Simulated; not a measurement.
**Single-point calculation of TaO$_{2}$**

TaO$_{2}$ (slab, 3 atoms in the cell), computed with DFT PBE+D3(BJ), scalar-relativistic, plane waves, PAW, spin-polarised.

Figures and captions count atoms from 1; the log counts them from 0 in places.

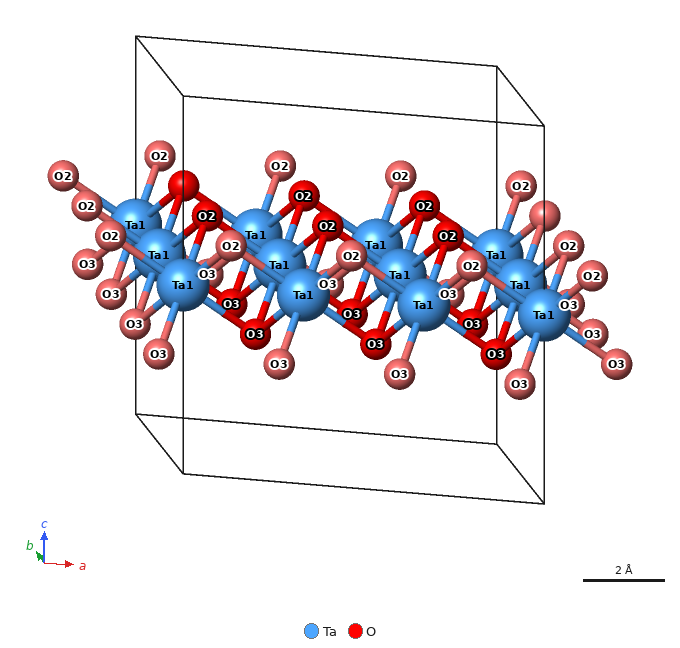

*The structure as given in the input (ball-and-stick view of the 3 × 2 repeat of the cell, with the vacuum cut short, seen slightly off an axis; neighbours outside the cell are drawn fainter; atoms are numbered from 1 in the order of the input).*

Near neighbours in the crystal (not all of them lie inside the picture): Ta has 6 O at 2.28 Å; O has 3 Ta at 2.28 Å.

### Key numbers

- outcome: converged
- electrons treated: 25
- free energy: −11067.9302 eV
- work function, top face: 6.50 eV
- work function, bottom face: 6.50 eV
- Fermi energy: −6.496 eV
- gap on the k-point mesh: none (metallic)
- net moment of the cell: 0.44 μB
- integrated absolute moment: 0.45 μB
- work function (upper face): 6.50 eV
- largest force (length of the vector): 4.123 eV/Å
- hardware: 1 thread of Intel Xeon @ 2.50GHz (Skylake/Cascade Lake), 32 GiB of memory available, shared host
- wall time: 8.5 s
- peak memory: 0.54 GiB

Spin–orbit coupling is left out, which matters for Ta.

### The input
```yaml
crystal:
  lattice:
    - [3.1780752, 0.0, 0.0]
    - [-1.5890376, 2.7522938583, 0.0]
    - [0.0, 0.0, 32.0]
  atoms:
    - { symbol: Ta, position: [0.0, 0.0, 0.5], spin: 1.0 }
    - { symbol: O, position: [0.3333333333, 0.6666666667, 0.5421174943] }
    - { symbol: O, position: [0.6666666667, 0.3333333333, 0.4578825057] }
  periodic: [true, true, false]
basis:
  ecutwfc: 420
kpoints:
  mp_grid: { grid: [6, 6, 1] }
hamiltonian:
  xc: pbe
  dispersion: d3bj
scf:
  occupations: { method: gaussian, width: 0.1 }
  lower_state_search: "off"
output:
  forces: true
  stress: true
  eigenvalues: true
  populations: true
magnetization:
  spin_polarized: true
```

Run as:
```bash
dft run input.yaml --threads 1 --pin off --max-ram 2560MiB --backend cpu --events-out ev --progress --plain --runs-dir out
```

### The program's output
```
Engine: dft, x86_64-unknown-linux-gnu
Pseudopotentials: kind: paw
Pseudopotential: Ta, paw, valence charge 13, recommended cutoff 420 eV (normal), Ta.paw
Pseudopotential: O, paw, valence charge 6, recommended cutoff 420 eV (normal), O.paw
Functional definition: PBE
  parameter kappa = 0.804
  parameter beta = 0.06672455060314922
  exchange = pbe_x(kappa = kappa, mu = beta*pi^2/3)
  correlation = pbe_c(beta = beta)
Crystal: 3 atoms, lattice volume = 279.904 Å³
Basis set: ecut = 420 eV, 5519 PW (Γ), exchange–correlation on 48×48×432 points (8 copies of the dense FFT grid, shifted against one another)
Bands: 17, of which v1, the nominal top of the filled ones, is band 13 counted from 1 (12 counted from 0)
Symmetry: 12 space group operations
Space group: P-3m1 (ITA 164), of the structure as read, at distance tolerance 6.5e-5 Å
Magnetic group: BNS 164.85 (UNI 1315), of the structure as read, at distance tolerance 6.5e-5 Å
k-points: 7 of 36
Non-local potential: Ta, projectors of the file, l = 0: 3, l = 1: 2, l = 2: 2, l = 3: 1
Non-local potential: O, projectors of the file, l = 0: 2, l = 1: 2, l = 2: 1
PAW form: soft (Blöchl's): semilocal exchange-correlation on the pseudo side does not see the compensation charge
PAW one-centre angular grid: Ta, 590 points (default); XC on 64 Gauss nodes
PAW one-centre angular grid: O, 110 points (default); XC on 64 Gauss nodes
Initial density: superposition of atomic densities (neutral atoms: chi_scale 0, normalization atom)
Starting moments: Σ|m| = 1 μB on 1 of 3 sites
Initial wavefunctions: pseudopotential atomic-orbital guess
Functional: x = pbe(κ = 0.804, μ = 0.2195149727645171), c = pbe(β = 0.06672455060314922)
SCF iter   1: F=—  HF=-11071.451918 eV  |F-HF|=—  |Δ(HF+E_count)|=         —  Δρ=3.65e-2 (↑3.65e-2 ↓3.08e-2)  dr2=1.66e1  dr2_m=2.60e-1  M=0.282 μB ∫|m|=0.293 μB  β_m=0.30  ethr=3.10e-3  ⟨swp⟩=10.2  Hψ=1819  notcnv=0
preconditioner: auto → Resta (q_TF=auto, 1.824 Å⁻¹)  ε∞=1.6  [insulator: Δε(μ)=0.368 eV  Ē_g=12.281 eV  σ=0.100 eV  W_gap=0.67  n_scr=18 (ndim 8)  ℏωp=9.1 eV  f_vac=0.812  D(μ)=2.93/eV (n_scr^D=14)  ε∞_Penn≈1.6  vacuum switching on, ρ_ref=1.1e-2 e/Å³]
spin=Collinear: Resta preconditioning applied to the charge; magnetization (m = ρ↑ − ρ↓) channel mixes plain (no charge-response kernel on spin).
SCF iter   2: F=—  HF=-11068.098100 eV  |F-HF|=—  |Δ(HF+E_count)|=    3.35e0  Δρ=1.57e-2 (↑1.32e-2 ↓1.57e-2)  dr2=1.13e0  dr2_m=9.08e-2  M=0.485 μB ∫|m|=0.486 μB  β_m=0.30  ethr=3.10e-3  ⟨swp⟩=5.9  Hψ=924  notcnv=0  defer=2
SCF iter   3: F=—  HF=-11067.951424 eV  |F-HF|=—  |Δ(HF+E_count)|=   1.47e-1  Δρ=7.80e-3 (↑7.80e-3 ↓7.58e-3)  dr2=2.44e-1  dr2_m=5.01e-2  M=0.449 μB ∫|m|=0.450 μB  β_m=0.30  ethr=3.10e-3  ⟨swp⟩=2.9  Hψ=528  notcnv=0  defer=3
SCF iter   4: F=—  HF=-11067.966126 eV  |F-HF|=—  |Δ(HF+E_count)|=   1.47e-2  Δρ=5.73e-3 (↑3.01e-3 ↓5.73e-3)  dr2=2.39e-1  dr2_m=2.25e-2  M=0.475 μB ∫|m|=0.476 μB  β_m=0.30  ethr=9.77e-4  ⟨swp⟩=4.4  Hψ=671  notcnv=0  defer=3
SCF iter   5: F=—  HF=-11067.925534 eV  |F-HF|=—  |Δ(HF+E_count)|=   4.06e-2  Δρ=2.90e-3 (↑1.71e-3 ↓2.90e-3)  dr2=8.93e-3  dr2_m=1.29e-2  M=0.459 μB ∫|m|=0.460 μB  β_m=0.30  ethr=9.58e-4  ⟨swp⟩=2.6  Hψ=392  notcnv=0  defer=3
SCF iter   6: F=—  HF=-11067.927994 eV  |F-HF|=—  |Δ(HF+E_count)|=   2.46e-3  Δρ=2.03e-3 (↑2.03e-3 ↓1.42e-3)  dr2=3.96e-3  dr2_m=7.29e-3  M=0.450 μB ∫|m|=0.451 μB  β_m=0.30  ethr=3.57e-5  ⟨swp⟩=3.2  Hψ=591  notcnv=0  defer=3
Mixer restart at iter 6: flushing history
spin-set hold released at iteration 6 (site moments contracting): the magnetisation degrees of freedom join the quasi-Newton model from the next iteration; the mixer history was flushed
SCF iter   7: F=—  HF=-11067.928725 eV  |F-HF|=—  |Δ(HF+E_count)|=   7.31e-4  Δρ=1.30e-3 (↑1.18e-3 ↓1.30e-3)  dr2=7.87e-4  dr2_m=3.76e-3  M=0.453 μB ∫|m|=0.454 μB  β_m=0.41  ethr=1.58e-5  ⟨swp⟩=3.2  Hψ=437  notcnv=0  defer=3
SCF iter   8: F=—  HF=-11067.929602 eV  |F-HF|=—  |Δ(HF+E_count)|=   8.77e-4  Δρ=9.10e-4 (↑9.10e-4 ↓6.68e-4)  dr2=5.99e-4  dr2_m=1.54e-3  M=0.449 μB ∫|m|=0.450 μB  β_m=0.60  ethr=3.15e-6  ⟨swp⟩=3.2  Hψ=456  notcnv=0  defer=3
SCF iter   9: F=—  HF=-11067.930162 eV  |F-HF|=—  |Δ(HF+E_count)|=   5.60e-4  Δρ=1.04e-4 (↑1.01e-4 ↓1.04e-4)  dr2=1.24e-6  dr2_m=2.64e-5  M=0.447 μB ∫|m|=0.448 μB  β_m=0.80  ethr=2.40e-6  ⟨swp⟩=2.6  Hψ=462  notcnv=0  defer=3
SCF iter  10: F=—  HF=-11067.930182 eV  |F-HF|=—  |Δ(HF+E_count)|=   2.01e-5  Δρ=3.68e-5 (↑3.68e-5 ↓2.64e-5)  dr2=1.23e-6  dr2_m=2.38e-6  M=0.445 μB ∫|m|=0.447 μB  β_m=0.87  ethr=4.94e-9  ⟨swp⟩=5.2  Hψ=756  notcnv=0  defer=3
SCF iter  11: F=—  HF=-11067.930185 eV  |F-HF|=—  |Δ(HF+E_count)|=   2.45e-6  Δρ=8.58e-6 (↑6.51e-6 ↓8.58e-6)  dr2=1.70e-7  dr2_m=9.25e-8  M=0.444 μB ∫|m|=0.446 μB  β_m=0.82  ethr=4.93e-9  ⟨swp⟩=3.9  Hψ=565  notcnv=0  defer=3
iter 12 did not close the SCF: its close was put off for a magnetic moment that had not settled (scf_convergence_deferred on its scf_iter line)
SCF iter  12: F=-11067.930185 eV  HF=-11067.930185 eV  |F-HF|=6.55e-8  |Δ(HF+E_count)|=   1.54e-7  Δρ=4.21e-6 (↑4.21e-6 ↓4.07e-6)  dr2=3.95e-9  dr2_m=4.21e-8  M=0.444 μB ∫|m|=0.446 μB  β_m=0.91  ethr=4.00e-10  ⟨swp⟩=12.6  Hψ=1535  notcnv=0
iter 13 did not close the SCF: its close was put off for a magnetic moment that had not settled (scf_convergence_deferred on its scf_iter line)
SCF iter  13: F=-11067.930185 eV  HF=-11067.930185 eV  |F-HF|=7.80e-9  |Δ(HF+E_count)|=   1.31e-7  Δρ=1.88e-6 (↑1.88e-6 ↓1.73e-6)  dr2=2.44e-9  dr2_m=7.72e-9  M=0.444 μB ∫|m|=0.445 μB  β_m=0.96  ethr=1.58e-11  ⟨swp⟩=2.8  Hψ=1014  notcnv=0
SCF iter  14: F=-11067.930185 eV  HF=-11067.930185 eV  |F-HF|=2.73e-11  |Δ(HF+E_count)|=   2.17e-8  Δρ=1.97e-7 (↑1.97e-7 ↓1.61e-7)  dr2=5.40e-11  dr2_m=6.09e-11  M=0.444 μB ∫|m|=0.445 μB  ethr=9.77e-12  ⟨swp⟩=3.2  Hψ=1086  notcnv=0
SCF 1 converged in 14 iterations: F = -11067.930185 eV  dr2 = 5.40e-11
  greatest PAW one-centre occupation: 0.999 electrons in one spin orbital (limit 2), on the Ta atom at site 0 (counted from 0), in its partial waves of l = 0
```

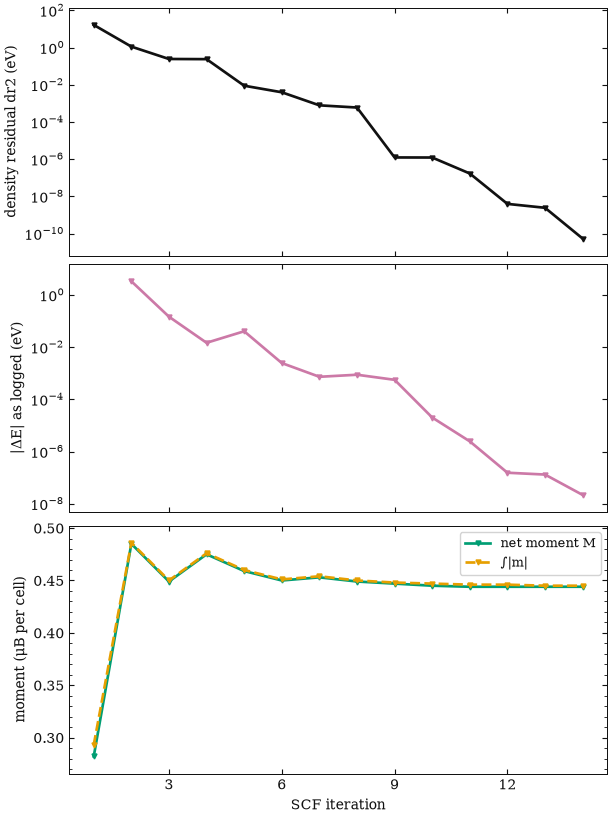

*Convergence of the self-consistent field: density residual dr2, size of the energy change and magnetic moment against the SCF iteration.*

The residual falls at every step. The net moment goes from 0.3 to 0.4 μB per cell.

```
SCF converged after 14 iterations
Magnetization: 0.4435 μB (12.7218 up, 12.2782 down)
Absolute magnetization: 0.4452 μB (∫|ρ↑−ρ↓|, with the PAW one-centre terms)
Spin contamination: 0.0007 ħ² per cell (⟨S²⟩ above its minimum at these occupations)
Per-site moments (μB) at R_I (Å): [(0.1888036331326853, 0.9391219265135278), (0.0392806715548384, 0.9391219265135278), (0.0392806715548384, 0.9391219265135278)]
Free energy (F): -11067.930185 eV
Harris-Foulkes:  -11067.930185 eV  (|F-HF|=2.73e-11)
Internal energy: -11067.922487 eV  (E = F + TS)
E sigma→0 (E₀):  -11067.926336 eV
Entropy (-TS):   -0.007698 eV (-2.566 meV/atom)
Fermi energy:    -6.496231 eV
--- Per-component energies (eV) ---
  E_band       = -645.771824
  E_kinetic    = 697.928662
  E_local      = -45301.041722  (includes V_loc(G=0)·N_el)
  E_nonlocal   = 106.970199
  E_hartree    = 22207.871028
  E_xc         = -360.931453
  E_vxc        = -385.446986  (∫ρ·V_xc dr)
  E_paw        = -8709.005661  (= ΣΔE_a)
  E_vpaw       = -179.928725  (= ΣTr[D̂ρ^β])
  E_aug_tail   = 0.004734  (compensation charges beyond the density's cutoff)
  E_ewald      = 20290.639978
  E_disp       = -0.358253  (pairwise vdW)
  E_smearing   = -0.007698  (= −TS)
  E_closure    = -0.000000  (closes the sum)
  Σ components = -11067.930185   (vs F -11067.930185, Δ=0.00e0)
--- Forces (eV/Å), atoms counted from 1 ---
  atom   1  Ta     0.00000000     0.00000000     0.00000000
  atom   2  O      0.00000000     0.00000000    -4.12295026
  atom   3  O      0.00000000    -0.00000000     4.12295026
  max |Σ_I F_I| component: 1.85e-17 eV/Å
--- 2D stress c σ (N/m, compression-positive) ---
      -16.390310       0.000000       0.000000
        0.000000     -16.390310       0.000000
        0.000000       0.000000       0.000000
  P = ½ c Tr σ = -16.3903 N/m
--- Band table (eV; the first three rows and the last of 14) ---
  k-point 0 ↑: bands = ["-76.4759", "-42.8388", "-42.6835", "-42.6835", "-25.4854", "-24.6372", "-12.9530", "-11.2570", "-11.2570", "-9.6750", "-9.1738", "-9.1738", "-6.2350", "-6.2350", "-5.8137", "-4.3514", "-2.8807"]
  k-point 1 ↑: bands = ["-76.4697", "-42.8176", "-42.7981", "-42.7090", "-25.2668", "-24.6970", "-12.5219", "-11.6131", "-11.0686", "-10.2419", "-9.5078", "-9.4140", "-6.5632", "-5.7198", "-5.6006", "-3.5440", "-2.9807"]
  k-point 2 ↑: bands = ["-76.4572", "-43.0221", "-42.7730", "-42.7596", "-24.9649", "-24.6778", "-12.5362", "-11.5531", "-10.9643", "-10.9553", "-9.7256", "-9.6926", "-7.1727", "-4.7849", "-4.6649", "-3.0828", "-2.3067"]
  k-point 6 ↓: bands = ["-76.3123", "-42.8028", "-42.8028", "-42.5513", "-24.6412", "-24.6412", "-11.6165", "-11.6165", "-11.4602", "-10.5692", "-10.5692", "-10.0349", "-5.1853", "-5.1853", "-4.7951", "-2.1312", "-2.1312"]
--- Löwdin populations: 3 sites ---
  site symbol       q [e]    m [muB]
     0     Ta     11.6089     0.3514
     1      O      6.6201     0.0426
     2      O      6.6201     0.0426
  spilling = 0.006034 (of n_electrons = 25.000000)
```

### File populations.tsv
```
# site	symbol	l	j	q_up	q_dn
# orbitals = lowdin
# n_electrons = 25.000000
# spilling = 0.006034
0	Ta	0_5S	-	0.989199	0.989070
0	Ta	0_6S	-	0.258966	0.253228
0	Ta	1_5P	-	2.996507	2.996331
0	Ta	2_5D	-	1.735456	1.390113
1	O	0_2S	-	0.922959	0.921935
1	O	1_2P	-	2.408418	2.366822
2	O	0_2S	-	0.922959	0.921935
2	O	1_2P	-	2.408418	2.366822
```

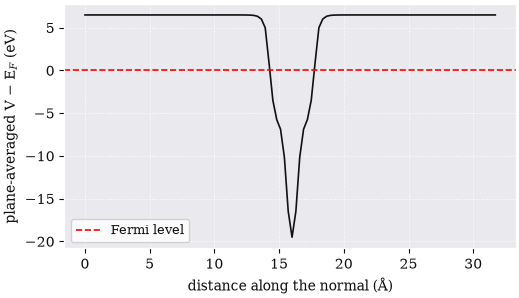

*Plane average of the electrostatic potential energy of an electron across the cell, from the Fermi level.*

The vacuum level lies 6.50 eV above the Fermi level.

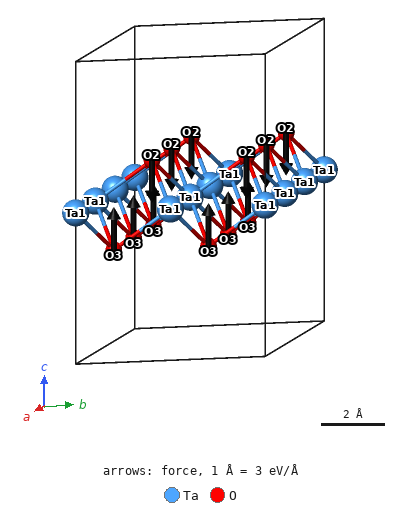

*Forces on the atoms as black arrows (ball-and-stick view of the 3 × 2 repeat of the cell, with the vacuum cut short, seen slightly off an axis; atoms are numbered from 1 in the order of the input).*

The largest act on O2, O3 (4.12 eV/Å). The geometry is not a stationary point of this energy.
